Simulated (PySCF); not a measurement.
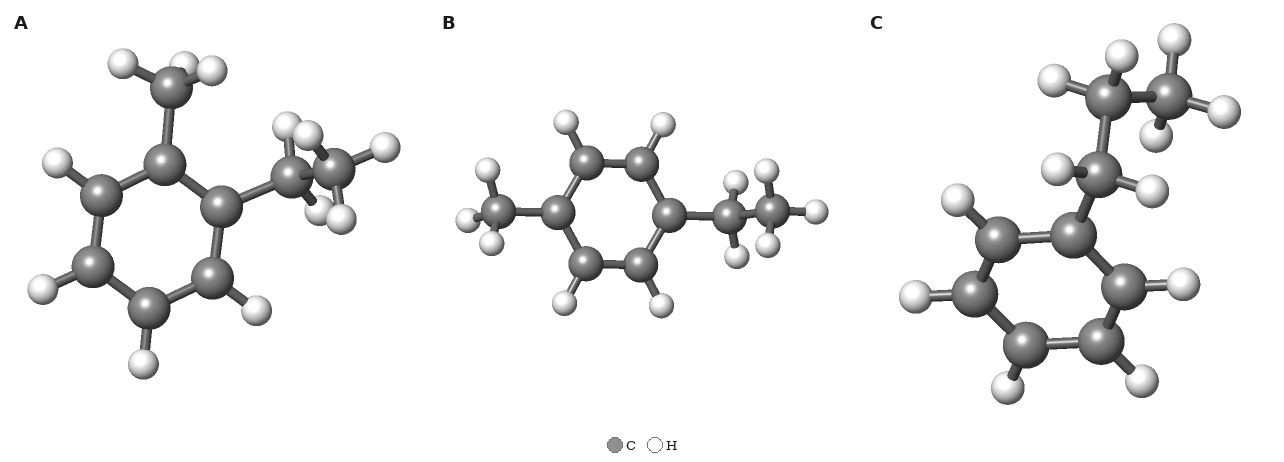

(Drawn from a calculation with PySCF.)

```xyz
21
charge 0, multiplicity 1
C    -3.1947    0.2831   -0.5030
C    -2.3733   -0.3690    0.6068
C    -0.8901   -0.2073    0.4042
C    -0.2231    0.9471    0.8271
C     1.1397    1.1188    0.5957
C     1.8910    0.1425   -0.0675
C     3.3669    0.3064   -0.2920
C     1.2222   -1.0110   -0.4934
C    -0.1400   -1.1824   -0.2623
H    -4.2744    0.1545   -0.3305
H    -2.9869    1.3623   -0.5661
H    -2.9514   -0.1551   -1.4830
H    -2.6586    0.0654    1.5789
H    -2.6185   -1.4418    0.6645
H    -0.7823    1.7281    1.3507
H     1.6331    2.0320    0.9401
H     3.9477   -0.2618    0.4537
H     3.6677   -0.0617   -1.2843
H     3.6720    1.3595   -0.2125
H     1.7811   -1.7926   -1.0161
H    -0.6340   -2.0959   -0.6061
```

Which picture belongs to the input above?

B. The file holds C9H12, `CCc1ccc(C)cc1`.

Timing: 3 timed runs behind this (inputs of 21 atoms) needed 47 s to 2.3 min of wall time each, on one thread (processor not recorded).
